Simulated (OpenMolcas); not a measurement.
# A workflow on C3H9N (trimethylamine)

Aim: a single-point energy (HF/ANO-S-VDZ), then the energy (CASSCF(4,4)/ANO-S-VDZ), then the energy (CASPT2(4,4)/ANO-S-VDZ) of C3H9N (trimethylamine). 

The results are computed with OpenMolcas 26.06.

## (1) The structure to begin with

C3H9N has 13 atoms, charge 0, and is taken as a singlet. SMILES: `CN(C)C`. The shape is that of a GFN2-xTB optimisation.

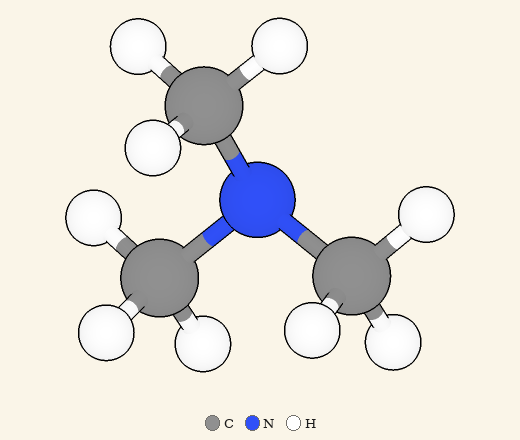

Viewed from a chosen angle; carbon grey, nitrogen blue, hydrogen white.

## (2) The energy at HF/ANO-S-VDZ (RICD fitting, scramble 0.25) (run 1)

The input, coord.xyz:

```xyz
13

C     -0.519220     1.008330    -0.786380
N     -0.423760    -0.035990     0.211390
C      0.545690     0.299180     1.232730
C     -0.128140    -1.315830    -0.394880
H     -1.294980     0.746380    -1.504610
H     -0.798210     1.942510    -0.300780
H      0.425410     1.165210    -1.331820
H      0.261210     1.240930     1.699610
H      1.568270     0.399780     0.833760
H      0.545800    -0.479840     1.993900
H     -0.912500    -1.561970    -1.109830
H     -0.110900    -2.082760     0.378220
H      0.841340    -1.325930    -0.921310
```

The input, step1.inp:

```
* C3H9N Hartree-Fock
>>> EXPORT MOLCAS_PRINT=2

&GATEWAY
 COORD = coord.xyz
 BASIS = ANO-S-VDZ
 GROUP = NoSym
 RICD

&SEWARD

&SCF
 PRORBITALS = 1 1
```

Command:

```
export MOLCAS_MEM=1860
pymolcas step1.inp > step1.log
```

The program printed:

```text
--- Start Module: gateway ---

                                              &GATEWAY

                       available to each process: 1.9 GB of memory, 1 thread

++    Symmetry information:
      ---------------------

                    Character Table for C1

                             E
                    a        1  x, y, xy, Rz, z, xz, Ry, yz, Rx, I
--

++    Basis set information:
      ----------------------

      Basis set label: C.ANO-S...3S2P.

      Electronic valence basis set:
      ------------------
      Associated Effective Charge   6.000000 au
      Associated Actual Charge      6.000000 au
      Nuclear Model: Point charge

[... 193 lines left out ...]
      Nuclear repulsion energy =  139.19762546
[... 43 lines left out ...]
++ Convergence information
                                   SCF        iterations: Energy and convergence statistics
[... 14 lines left out ...]
       Convergence after  10 Iterations
[... 3 lines left out ...]
 *                                             SCF/KS-DFT Program, Final results                                             *
 *                                                       Final Results                                                       *
[... 103 lines left out ...]
++    Molecular properties:
      ---------------------

      Charge (e):
                      =   -0.0000
      Dipole Moment (debye):
      Origin of the operator (angstrom)=   -0.1121   -0.0095    0.0561
                   X=  1.0541E+00               Y=  9.1908E-02               Z= -5.2308E-01           Total=  1.1804E+00
      Quadrupole Moment (debye*angstrom):
      Origin of the operator (angstrom)=   -0.1121   -0.0095    0.0561
                  XX= -3.0453E+01              XY= -2.6583E-01              XZ=  1.5735E+00              YY= -2.7316E+01
                  YZ=  1.2755E-01              ZZ= -2.8082E+01
      In traceless form (debye*angstrom)
                  XX= -2.7535E+00              XY= -3.9875E-01              XZ=  2.3603E+00              YY=  1.9514E+00
                  YZ=  1.9133E-01              ZZ=  8.0206E-01
--

--- Stop Module: scf /rc=_RC_ALL_IS_WELL_ ---

.##################.
.# Happy landing! #.
.##################.

    Timing: Wall=1.79 User=1.52 System=0.27
```

It took 2 s on 1 thread of Arm Neoverse V1, shared host; peak memory 0.083 GiB.

## (3) The energy at CASSCF(4,4)/ANO-S-VDZ (RICD fitting) (run 2)

coord.xyz is that of step 2.

The input, step2.inp:

```
* C3H9N CASSCF
>>> EXPORT MOLCAS_PRINT=2
&GATEWAY
Coord
coord.xyz
Basis
ANO-S-VDZ
Group
NoSym
RICD
&SEWARD
&RASSCF
FileOrb
$CurrDir/step1.ScfOrb
Spin
1
Nactel
4 0 0
Inactive
15
Ras2
4
OrbListing
Nothing
OrbAppear
Compact
```

Command:

```
export MOLCAS_MEM=1860
pymolcas step2.inp > step2.log
```

The program printed:

```text
--- Start Module: gateway ---

                                              &GATEWAY

                       available to each process: 1.9 GB of memory, 1 thread

++    Symmetry information:
      ---------------------

                    Character Table for C1

                             E
                    a        1  x, y, xy, Rz, z, xz, Ry, yz, Rx, I
--

++    Basis set information:
      ----------------------

      Basis set label: C.ANO-S...3S2P.

      Electronic valence basis set:
      ------------------
      Associated Effective Charge   6.000000 au
      Associated Actual Charge      6.000000 au
      Nuclear Model: Point charge

[... 262 lines left out ...]
                                         RASSCF iterations: Energy and convergence statistics
[... 14 lines left out ...]
      Convergence after 24 iterations
[... 11 lines left out ...]
      energy=    -173.237051
[... 10 lines left out ...]
      *                                                    Final results                                                     *
[... 16 lines left out ...]
      Final state energy(ies):
[... 37 lines left out ...]
      Dipole Moment (debye):
[... 37 lines left out ...]
++    Natural Bond Order analysis
      ---------------------------
      Based on LoProp computed density
      -------------------------------------------------------------------------------------
      Atom A       Atom B       Bond Order
      -------------------------------------------------------------------------------------
      NBO located      1.000 non-bonded electrons on atom C1
      NBO located      0.999 non-bonded electrons on atom N2
      NBO located      1.000 non-bonded electrons on atom C3
      NBO located      1.000 non-bonded electrons on atom C4
      The remaining   16.206 electrons are to be considered as diffuse
--

--

      Average orbitals are written to the RASORB file
      Natural orbitals for root   1 are written to the RASORB.1 file
      Spin density orbitals for root   1 are written to the SPDORB.1 file

--- Stop Module: rasscf /rc=_RC_ALL_IS_WELL_ ---
--- Module rasscf spent 1 second ---

.##################.
.# Happy landing! #.
.##################.

    Timing: Wall=2.76 User=2.39 System=0.37
```

It took 3 s on 1 thread of Arm Neoverse V1, shared host; peak memory 0.083 GiB.

## (4) The energy at CASPT2(4,4)/ANO-S-VDZ (RICD fitting, ipea shift 0.25 Eh, pt2 variant SS) (run 3)

coord.xyz is that of step 3.

The input, step3.inp:

```
&GATEWAY
 Coord=coord.xyz
 Basis=ANO-S-VDZ
 Group=NoSym
 RICD

&SEWARD

&RASSCF
 FileOrb=$CurrDir/step2.RasOrb
 Spin=1
 Nactel=4 0 0
 Inactive=15
 Ras2=4
 OrbListing=Nothing
 OrbAppear=Compact

&CASPT2
 Imaginary=0.2
```

Command:

```
export MOLCAS_MEM=1860
pymolcas step3.inp > step3.log
```

The program printed:

```text
--- Start Module: gateway ---

                                              &GATEWAY

                       available to each process: 1.9 GB of memory, 1 thread

++    Symmetry information:
      ---------------------

                    Character Table for C1

                             E
                    a        1  x, y, xy, Rz, z, xz, Ry, yz, Rx, I
--

++    Basis set information:
      ----------------------

      Basis set label: C.ANO-S...3S2P.

      Electronic valence basis set:
      ------------------
      Associated Effective Charge   6.000000 au
      Associated Actual Charge      6.000000 au
      Nuclear Model: Point charge

[... 262 lines left out ...]
                                         RASSCF iterations: Energy and convergence statistics
[... 19 lines left out ...]
      printout of CI-coefficients larger than  0.05 for root  1
[... 7 lines left out ...]
      Natural orbitals and occupation numbers for root  1
[... 10 lines left out ...]
      RASSCF energy for state  1                   -173.23705071
[... 13 lines left out ...]
      Von Neumann Entropy (Root   1) =  0.16423
[... 88 lines left out ...]
      Spin density orbitals for root   1 are written to the SPDORB.1 file
[... 94 lines left out ...]
  FINAL CASPT2 RESULT:
[... 7 lines left out ...]
      Reference weight:           0.89307
[... 6 lines left out ...]
++ Denominators, etc.
--------------------------------------------------------------------------------------------------------------
 Report on small energy denominators, large coefficients, and large energy contributions.
CASE  SYMM ACTIVE-MIX  NON-ACTIVE INDICES          DENOMINATOR     RHS VALUE       COEFFICIENT     CONTRIBUTION
AIVX     1  Mu1.0009  In1.015 Se1.042               2.75549133     -0.07569387      0.02689477     -0.00203577
--

   (Skipping property calculation,
    use PROP keyword to activate)
--

  Total CASPT2 energies:
::    CASPT2 Root  1     Total energy:   -173.54509942

  A NEW JOBIPH FILE NAMED 'JOBMIX' IS PREPARED.
********************************************************************************
--- Stop Module: caspt2 /rc=_RC_ALL_IS_WELL_ ---

.##################.
.# Happy landing! #.
.##################.

    Timing: Wall=2.22 User=1.87 System=0.34
```

It took 2.5 s on 1 thread of Arm Neoverse V1, shared host; peak memory 0.083 GiB.

## (5) Summary of results

| quantity | value |
| --- | --- |
| run 1, HF/ANO-S-VDZ: total energy | -173.19898 Eh |
| run 1, HF/ANO-S-VDZ: dipole moment | 1.18 D |
| run 1, HF/ANO-S-VDZ: HOMO energy | -9.57 eV |
| run 1, HF/ANO-S-VDZ: LUMO energy | 3.14 eV |
| run 1, HF/ANO-S-VDZ: HOMO–LUMO gap | 12.72 eV |
| run 2, CASSCF(4,4)/ANO-S-VDZ: total energy | -173.23705 Eh |
| run 2, CASSCF(4,4)/ANO-S-VDZ: dipole moment (CASSCF density) | 1.24 D |
| run 3, CASPT2(4,4)/ANO-S-VDZ: total energy | -173.54510 Eh |
| run 3, CASPT2(4,4)/ANO-S-VDZ: dipole moment (CASSCF density) | 1.24 D |

Mulliken charges (run 1, HF/ANO-S-VDZ) run from -0.37 on C4 to +0.16 on H6.
